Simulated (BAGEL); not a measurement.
**[C3H7]− (SMILES C[CH-]C): HF/6-31G(d) (density fitting with qzvpp-jkfit, spherical functions)**

What is the vertical ionisation energy of [C3H7]− at HF/6-31G* (density fitting with qzvpp-jkfit, spherical functions)? 

Program for the calculation: BAGEL 1.2.2.

### Step 1. Starting point

The species is [C3H7]− (10 atoms), meant as a singlet with charge -1. As SMILES, `C[CH-]C`. The shape is that of a GFN2-xTB optimisation.

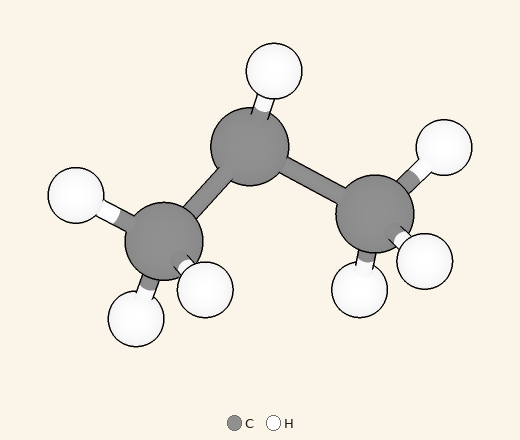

The structure, seen from a chosen angle (carbon grey, hydrogen white).

### Step 2. The energy at HF/6-31G(d) (density fitting with qzvpp-jkfit, spherical functions)

File input.json:

```json
{ "bagel": [

{
  "title": "molecule",
  "basis": "6-31gs.json",
  "df_basis": "qzvpp-jkfit",
  "angstrom": "true",
  "geometry": [
    { "atom": "C", "xyz": [      -0.652690,       0.715470,      -0.774390 ] },
    { "atom": "C", "xyz": [       0.332870,      -0.439950,      -0.610130 ] },
    { "atom": "C", "xyz": [       0.433810,      -0.757350,       0.880850 ] },
    { "atom": "H", "xyz": [      -1.669790,       0.392720,      -0.503760 ] },
    { "atom": "H", "xyz": [      -0.691630,       1.052590,      -1.819360 ] },
    { "atom": "H", "xyz": [      -0.458080,       1.638360,      -0.156070 ] },
    { "atom": "H", "xyz": [       1.346500,      -0.021220,      -0.902680 ] },
    { "atom": "H", "xyz": [      -0.518260,      -1.168650,       1.250010 ] },
    { "atom": "H", "xyz": [       1.205010,      -1.517320,       1.068760 ] },
    { "atom": "H", "xyz": [       0.672250,       0.105350,       1.566770 ] }
  ]
},

{
  "title": "hf",
  "charge": -1
},

{
  "title": "print",
  "file": "orbitals.molden",
  "orbitals": "true"
}

]}
```

The basis set 6-31G* is read from a file made from the Basis Set Exchange's data (not shown).

On the command line:

```sh
BAGEL_NUM_THREADS=1 BAGEL input.json > input.out
```

The log of the run:

```text
* using 1 threads per process

  ===============================================================
  ===============================================================

  *** Geometry ***

  { "atom" : "C", "xyz" : [     -1.233405,      1.352042,     -1.463385 ] },
  { "atom" : "C", "xyz" : [      0.629033,     -0.831385,     -1.152979 ] },
  { "atom" : "C", "xyz" : [      0.819782,     -1.431184,      1.664565 ] },
  { "atom" : "H", "xyz" : [     -3.155446,      0.742133,     -0.951968 ] },
  { "atom" : "H", "xyz" : [     -1.306991,      1.989107,     -3.438092 ] },
  { "atom" : "H", "xyz" : [     -0.865646,      3.096052,     -0.294930 ] },
  { "atom" : "H", "xyz" : [      2.544516,     -0.040100,     -1.705818 ] },
  { "atom" : "H", "xyz" : [     -0.979369,     -2.208428,      2.362177 ] },
  { "atom" : "H", "xyz" : [      2.277139,     -2.867319,      2.019664 ] },
  { "atom" : "H", "xyz" : [      1.270368,      0.199083,      2.960766 ] },

  Number of auxiliary basis functions:      351

  Since a DF basis is specified, we compute 2- and 3-index integrals:
    o Being stored without compression. Storage requirement is 0.009 GB

  Number of basis functions:       56
  Number of electrons      :       25

    * METHOD: MOLECULE                             0.09

  *** RHF ***

  === Nuclear Repulsion ===
    75.0958585918

      * DIIS with orbital gradients will be used.

  === RHF iteration (6-31gs.json) ===
      0       -117.36426322          0.02533324           0.01
      1       -117.50314166          0.01144723           0.01
      2       -117.53945651          0.00212821           0.01
      3       -117.54102913          0.00028082           0.01
      4       -117.54108489          0.00010588           0.01
      5       -117.54109480          0.00003287           0.01
      6       -117.54109620          0.00000892           0.01
      7       -117.54109632          0.00000290           0.01
      8       -117.54109633          0.00000079           0.01
      9       -117.54109633          0.00000031           0.01
     10       -117.54109633          0.00000011           0.01
     11       -117.54109633          0.00000003           0.01
     12       -117.54109633          0.00000001           0.01
    * SCF iteration converged.

    * Permanent dipole moment:
           (    0.297915,    -0.535032,    -0.671568) a.u.

    * METHOD: HF                                   0.23

    * METHOD: PRINT                                0.01

  ===============================================================
```

It took 0.56 s on 1 thread of Arm Neoverse V2, shared host.

### Step 3. Doublet neutral C3H7 at the same level

File job.json:

```json
{ "bagel": [

{
  "title": "molecule",
  "basis": "6-31gs.json",
  "df_basis": "qzvpp-jkfit",
  "angstrom": "true",
  "geometry": [
    { "atom": "C", "xyz": [      -0.652690,       0.715470,      -0.774390 ] },
    { "atom": "C", "xyz": [       0.332870,      -0.439950,      -0.610130 ] },
    { "atom": "C", "xyz": [       0.433810,      -0.757350,       0.880850 ] },
    { "atom": "H", "xyz": [      -1.669790,       0.392720,      -0.503760 ] },
    { "atom": "H", "xyz": [      -0.691630,       1.052590,      -1.819360 ] },
    { "atom": "H", "xyz": [      -0.458080,       1.638360,      -0.156070 ] },
    { "atom": "H", "xyz": [       1.346500,      -0.021220,      -0.902680 ] },
    { "atom": "H", "xyz": [      -0.518260,      -1.168650,       1.250010 ] },
    { "atom": "H", "xyz": [       1.205010,      -1.517320,       1.068760 ] },
    { "atom": "H", "xyz": [       0.672250,       0.105350,       1.566770 ] }
  ]
},

{ "title": "uhf", "nopen": 1 },

{ "title": "print", "file": "orbitals.molden", "orbitals": "true" }

]}
```

The basis set 6-31G* is read from a file made from the Basis Set Exchange's data (not shown).

On the command line:

```sh
BAGEL_NUM_THREADS=1 BAGEL job.json > job.out
```

The log of the run:

```text
* using 1 threads per process

  ===============================================================
  ===============================================================

  *** Geometry ***

  { "atom" : "C", "xyz" : [     -1.233405,      1.352042,     -1.463385 ] },
  { "atom" : "C", "xyz" : [      0.629033,     -0.831385,     -1.152979 ] },
  { "atom" : "C", "xyz" : [      0.819782,     -1.431184,      1.664565 ] },
  { "atom" : "H", "xyz" : [     -3.155446,      0.742133,     -0.951968 ] },
  { "atom" : "H", "xyz" : [     -1.306991,      1.989107,     -3.438092 ] },
  { "atom" : "H", "xyz" : [     -0.865646,      3.096052,     -0.294930 ] },
  { "atom" : "H", "xyz" : [      2.544516,     -0.040100,     -1.705818 ] },
  { "atom" : "H", "xyz" : [     -0.979369,     -2.208428,      2.362177 ] },
  { "atom" : "H", "xyz" : [      2.277139,     -2.867319,      2.019664 ] },
  { "atom" : "H", "xyz" : [      1.270368,      0.199083,      2.960766 ] },

  Number of auxiliary basis functions:      351

  Since a DF basis is specified, we compute 2- and 3-index integrals:
    o Being stored without compression. Storage requirement is 0.009 GB

  Number of basis functions:       56
  Number of electrons      :       25

    * METHOD: MOLECULE                             0.09

  *** Open-shell HF ***

  === Nuclear Repulsion ===
    75.0958585918

      * DIIS with orbital gradients will be used.

  === UHF iteration (6-31gs.json) ===
      0       -117.50182671          0.03586486           0.03
      1       -117.59237715          0.01231896           0.03
      2       -117.60505498          0.00532171           0.03
      3       -117.60736176          0.00168106           0.03
      4       -117.60802807          0.00039358           0.03
      5       -117.60813362          0.00010332           0.03
      6       -117.60815397          0.00003986           0.03
      7       -117.60815986          0.00001352           0.03
      8       -117.60816080          0.00000396           0.03
      9       -117.60816098          0.00000165           0.03
     10       -117.60816102          0.00000074           0.03
     11       -117.60816103          0.00000034           0.03
     12       -117.60816103          0.00000017           0.03
     13       -117.60816103          0.00000008           0.03
     14       -117.60816103          0.00000004           0.03
     15       -117.60816103          0.00000002           0.03
     16       -117.60816103          0.00000001           0.03
     17       -117.60816103          0.00000001           0.03
    * SCF iteration converged.

    * S^2 (UHF) is 0.7593

    * Permanent dipole moment:
           (   -0.026897,    -0.170512,    -0.133885) a.u.

    * METHOD: UHF                                  0.54

    * METHOD: PRINT                                0.01

  ===============================================================
```

Wall time 0.88 s (1 thread of Arm Neoverse V2, shared host).

### Step 4. What came out

Level: HF/6-31G* (density fitting with qzvpp-jkfit, spherical functions).

| quantity | value |
| --- | --- |
| singlet [C3H7]−: total energy | -117.54110 Eh |
| singlet [C3H7]−: HOMO energy | -0.06 eV |
| singlet [C3H7]−: LUMO energy | 11.89 eV |
| singlet [C3H7]−: HOMO–LUMO gap (to an unbound level, set by the basis) | 11.95 eV |
| doublet neutral C3H7: total energy | -117.60816 Eh |
| doublet neutral C3H7: dipole moment | 0.56 D |
| doublet neutral C3H7: ⟨S²⟩ | 0.759 |
| vertical detachment energy (to the doublet neutral) | -1.825 eV |

In words: The species is unbound against losing an electron at this level, by 1.82 eV (−42 kcal/mol); missing correlation or diffuse functions can give that sign where the real anion is bound.
